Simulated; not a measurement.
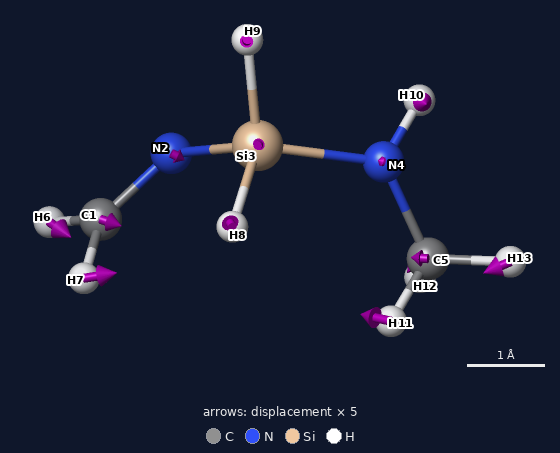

A relaxation of C2H8N2Si. The starting structure is drawn; purple arrows show the displacements, magnified 5 times. The two geometries are superimposed by the best rigid fit.

The picture is a ball-and-stick view, seen at a tilt.

The start comes from PBE-D4/def2-SVP.

Method: RKS PBE0-D4/def2-TZVP.

Input file:
```yaml
crystal:
  periodic: [false, false, false]
  atoms:
    - {symbol: C, position_ang: [-0.747840, 2.145869, 1.106472]}
    - {symbol: N, position_ang: [-0.358883, 1.720561, -0.028747]}
    - {symbol: Si, position_ang: [0.951276, 0.532227, -0.234061]}
    - {symbol: N, position_ang: [0.440444, -0.925765, -1.022601]}
    - {symbol: C, position_ang: [-0.387477, -1.946373, -0.401957]}
    - {symbol: H, position_ang: [-1.589120, 2.876458, 1.183715]}
    - {symbol: H, position_ang: [-0.301391, 1.841482, 2.093147]}
    - {symbol: H, position_ang: [1.512358, 0.147821, 1.119750]}
    - {symbol: H, position_ang: [1.968062, 1.187053, -1.121076]}
    - {symbol: H, position_ang: [0.352962, -0.890637, -2.041989]}
    - {symbol: H, position_ang: [-0.162426, -2.000665, 0.684010]}
    - {symbol: H, position_ang: [-1.485650, -1.769792, -0.498590]}
    - {symbol: H, position_ang: [-0.172014, -2.952839, -0.823172]}
basis:
  gaussian: {orbitals: def2-TZVP}
hamiltonian: {xc: pbe0, dispersion: d4}
relax: {f_tol: 0.005, max_steps: 150}
```

Launched with:
```bash
dft run in.yaml --threads 4 --pin off --events-out ev --progress --plain --max-ram 10444MiB
```

Describe the change and its energy.

After 10 accepted moves (12 points after the start) the energy has fallen by 1.84 kcal/mol. The largest force component goes from 0.99 to 0.0032 eV/Å. The line search rejected the trial steps at points 4, 11 of the run, counted from 0. H11 moves most after the best rigid fit: 0.10 Å. By element the largest moves are H 0.10 Å, C 0.06 Å, N 0.04 Å, Si 0.03 Å. Among the contacts that change: Si3–N4 1.734 → 1.705 Å, N2–Si3 1.781 → 1.752 Å, C1–H6 1.117 → 1.097 Å, Si3–H8 1.515 → 1.495 Å.

Time and hardware: the PBE0-D4/def2-TZVP relaxation behind this (13 atoms in its input) needed 37 s (wall time) on 4 threads of Arm Neoverse V2. The host was shared, and the program was a development build.
